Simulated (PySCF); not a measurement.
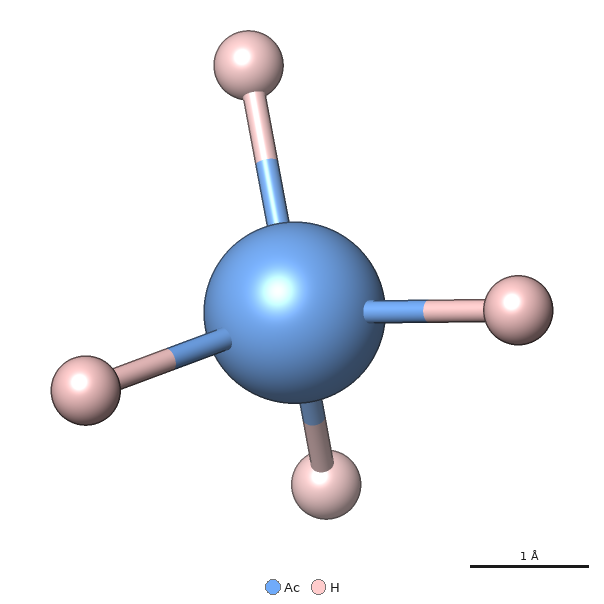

Ball-and-stick drawing of a structure.

The species has charge −1 and is a spin singlet.

Description:

The species is AcH4(-). The point group is Td. Coordination: 1 Ac tetrahedral.

The parts below concern this one geometry. Atoms keep their numbers from picture to picture. Computed geometry: PBE0/RSC97/def2-TZVP with core potentials optimisation.

**Electronic properties**

Properties computed with RKS-based PBE0, Ac Stuttgart RSC 1997 with ECP60, H def2-TZVP; scalar-relativistic core potentials; density fitting (PySCF 2.14.0).

What does the calculation give?

- HOMO energy (Kohn–Sham orbital): −2.09 eV
- mean static polarisability: 89.8 bohr³
- ideal-gas entropy at 298 K (rigid rotor, harmonic): 257.1 J/(mol K)
- harmonic zero-point energy: 39.8 kJ/mol

**Vibrations**

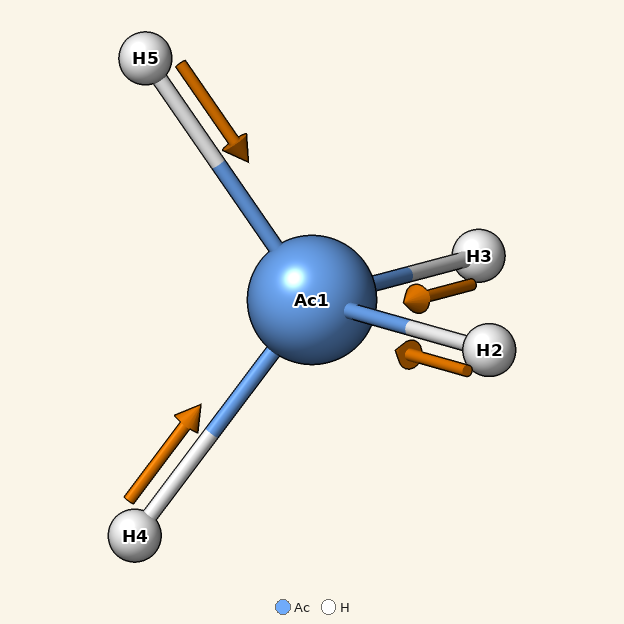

The arrows show one normal mode. Harmonic vibrations computed with RKS-based PBE0, Ac Stuttgart RSC 1997 with ECP60, H def2-TZVP; scalar-relativistic core potentials; density fitting (PySCF 2.14.0) at a stationary point of the same level.

Question: Describe the motion.

Answer: Mostly in-phase stretching of 4 Ac–H bonds.

Question: Estimate its harmonic wavenumber.

Answer: 1217 cm⁻¹, symmetry a1 in Td, infrared intensity 0.0 km/mol; it is mode 9 of 9 counted from the lowest.

**Thermal motion**

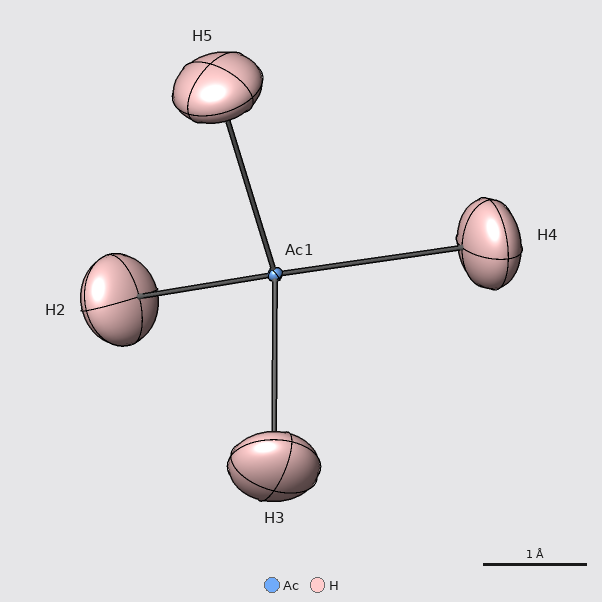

Displacement ellipsoids at the 50 % level, enlarged 1.5 times, from the internal vibrations of the free molecule (harmonic, no overall translation or rotation; no half-axis is drawn under 0.075 Å). Vibrations computed with RKS-based PBE0, Ac Stuttgart RSC 1997 with ECP60, H def2-TZVP; scalar-relativistic core potentials; density fitting (PySCF 2.14.0). Temperature: 400 K.

Question: Which atom has the largest mean-square displacement?

Answer: H2, H3, H4, H5, with U_eq = 0.0307 Å².

Question: Does H3 move more along its bond or across it?

Answer: Across it: the root-mean-square amplitude is 0.125 Å along the bond and up to 0.196 Å across, since bending and torsion are softer than stretching.

List U_eq and the three principal root-mean-square amplitudes for each kind of atom.

```
          atom  U_eq (Å²)   rms amplitudes (Å)
           Ac1  < 0.00001  0.002, 0.002, 0.002
H2, H3, H4, H5     0.0307  0.125, 0.196, 0.196
```

The search tried a few shapes and spins; others may lie lower.

The PySCF run behind this (5 atoms in its input) took 28 s of wall time on 4 threads of AMD EPYC 7B13 (Zen 3). The host was shared with other jobs.
